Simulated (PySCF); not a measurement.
**C3H12Si2 (SMILES CCC[SiH2][SiH3]): density, localisation and related maps**

Input file:

```
{"job": {"kind": "uv", "xc": "CAM-B3LYP", "basis": "def2-SVPD", "dynamic": true, "nstates": 6, "ntriplets": 0}, "charge": 0, "multiplicity": 1}
C      2.506020     0.703928     0.050318
C      1.069853     0.476644     0.497335
C      0.401096    -0.707319    -0.198851
Si    -1.379469    -1.037072     0.349422
Si    -2.711379     0.867890     0.018380
H      2.559409     0.895264    -1.033513
H      2.960019     1.564304     0.565582
H      3.131798    -0.178897     0.259229
H      0.481300     1.393667     0.315349
H      1.044422     0.324654     1.590855
H      0.984494    -1.630227    -0.029774
H      0.394075    -0.552987    -1.292882
H     -1.961837    -2.176969    -0.428598
H     -1.416785    -1.405177     1.802232
H     -2.287686     1.983568     0.922020
H     -2.576927     1.341984    -1.396325
H     -4.154495     0.574597     0.282422
```

Launched as:

```sh
OMP_NUM_THREADS=1 python probes_run.py task.json out
```

Geometry: PBE0-D3(BJ)/def2-SVP.

All numbers below come from PySCF, CAM-B3LYP/def2-SVPD, SCF density, gas phase.

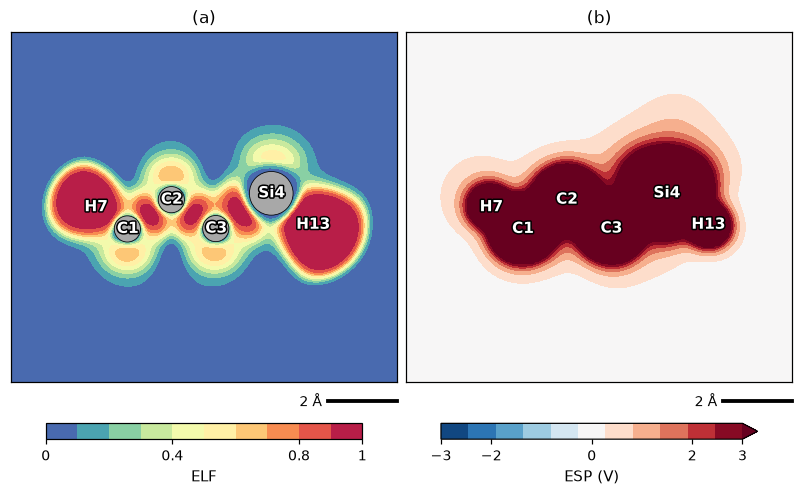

Figure 1. (a) electron localisation function; (b) molecular electrostatic potential on the plane of atoms C3, Si4 and H13. Grey discs cover the atomic cores in the ELF map.

Read the bonding off the picture.

- The section cuts through C, Si and H sites.
- C–C (1.52 Å): the ELF peaks at about 0.95 between the atoms: localised, covalent bonding.
- C–Si (1.89 Å): the ELF peaks at about 0.95 between the atoms: localised, covalent bonding.
- C–H (1.10 Å): the ELF climbs to about 1 towards the hydrogen, as it does in any bond to H; an ordinary covalent bond to hydrogen.
- Si–H (1.50 Å): the ELF climbs to about 1 towards the hydrogen.
- The potential has no marked negative region in this plane.

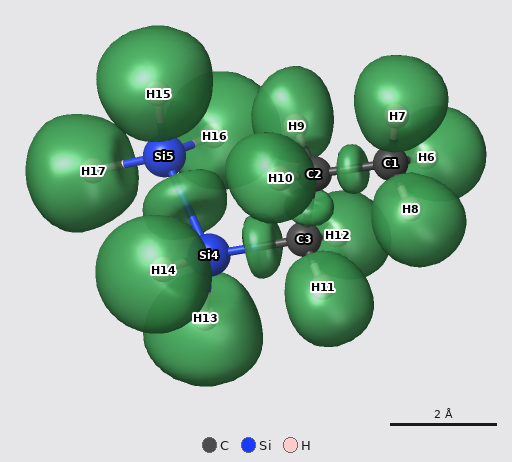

Figure 2. Isosurface of the ELF at 0.8 (green), seen at a tilt. Core shells and regions of very low density are left out.

What do the ELF domains correspond to?

The surface consists of two regions between bonded C–C atoms (shared pairs), one region between bonded C–Si atoms (shared pairs), one region between bonded Si–Si atoms (shared pairs) and twelve regions around hydrogen nuclei.

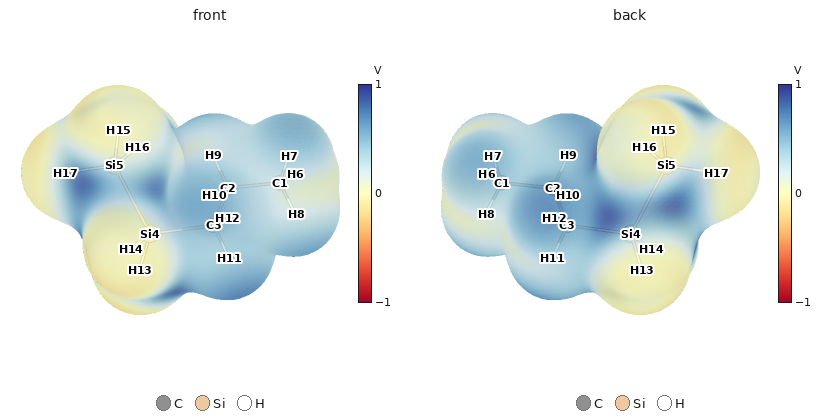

Figure 3. The electrostatic potential painted on the density surface at 0.002 e/bohr³, seen from the front and from behind; the colour scale runs from red (negative) to blue (positive).

Describe the electrostatic potential map.

The most negative region (about −0.1 V) lies over the H atoms, the most positive (about +0.9 V) over Si4 and Si5.

What dipole moment does the calculation give?

Its dipole moment is 0.96 D.

The TDDFT CAM-B3LYP/def2-SVPD run behind this (17 atoms in its input) needed 97 s (wall time) on one thread of Intel Xeon at 2.5 GHz, with a peak memory of 1 GiB. The host was shared with other jobs, which can slow a run.
